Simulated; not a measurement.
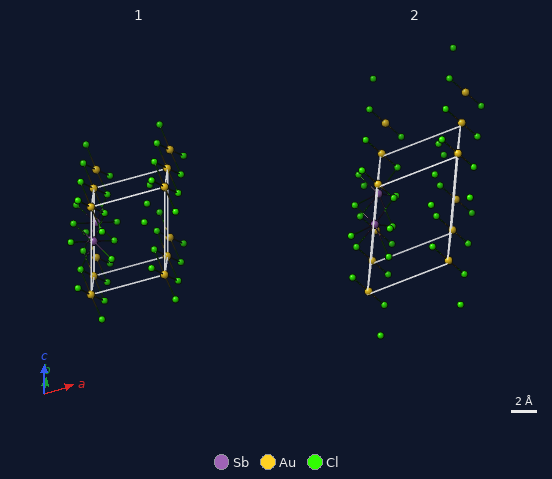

Two geometries of a crystal of SbAuCl$_{4}$ (built on the CaPbI4-10 type type), drawn at one scale. One is the start of a relaxation, the other its converged end. Style: ball-and-stick. Shown: the cell of the calculation, repeated 1 × 2 × 1 with one cell outlined, from a free direction.

All numbers below come from an electronic-structure code, DFT, PBEsol, plane waves, PAW. Settings: plane-wave cutoff 420 eV; k-point mesh 4 × 4 × 2; occupations fermi dirac; smearing width 0.05 eV; no spin polarisation; cell and atoms relaxed; force threshold 0.01 eV/Å; at most 120 steps.

Question: Which of the two is the end point?

Answer: Structure 2 is the relaxed one. Case: shaken. After 52 accepted moves (64 points after the start) the energy has fallen by 117 meV per atom. The largest force component goes from 0.76 to 0.0084 eV/Å. Pressure: −0.75 GPa at the start and 0.01 GPa at the end. The line search rejected the trial steps at points 6, 11, 27, 28, 31, 40, 49, 56 and more of the run. The SCF was repeated 3 times at an unchanged geometry on a basis and grid sized afresh for the cell, which shifted the energy by 1.5 meV per atom at most. The largest move relative to the cell is that of a Cl atom, 1.27 Å roughly along [−1 3 2]. By element the largest moves are Cl 1.27 Å, Au 0.38 Å, Sb 0.15 Å. Cell: a 6.353 → 7.077 Å (+11.4 %), b 3.915 → 4.019 Å (+2.7 %), c 7.805 → 8.926 Å (+14.4 %), α 89.8° → 60.1°, β 72.2° → 63.3°, γ 90.3° → 77.9°. Volume +6.3 %. Near-neighbour distances that change, for instance: Au–Cl 2.596 → 4.133 Å, Au–Cl 2.587 → 4.104 Å, Cl–Sb 2.654 → 3.138 Å, Cl–Sb 2.750 → 3.123 Å. Bonds break, among them: Au–Cl (2.59 → 4.10 Å), Au–Cl (2.60 → 4.13 Å). Bond angles that change, for instance: Cl–Sb–Cl 176.7° → 164.2°, Cl–Sb–Cl 86.9° → 99.3°, Cl–Sb–Cl 93.0° → 81.0°. The space group stays P1 (No. 1). Cost: 4.8 min on 2 threads of Arm Neoverse V2 (shared host), peak memory 0.47 GiB.

Limits of the set-up: layers or molecules are held without a dispersion correction, so their spacing is unreliable.
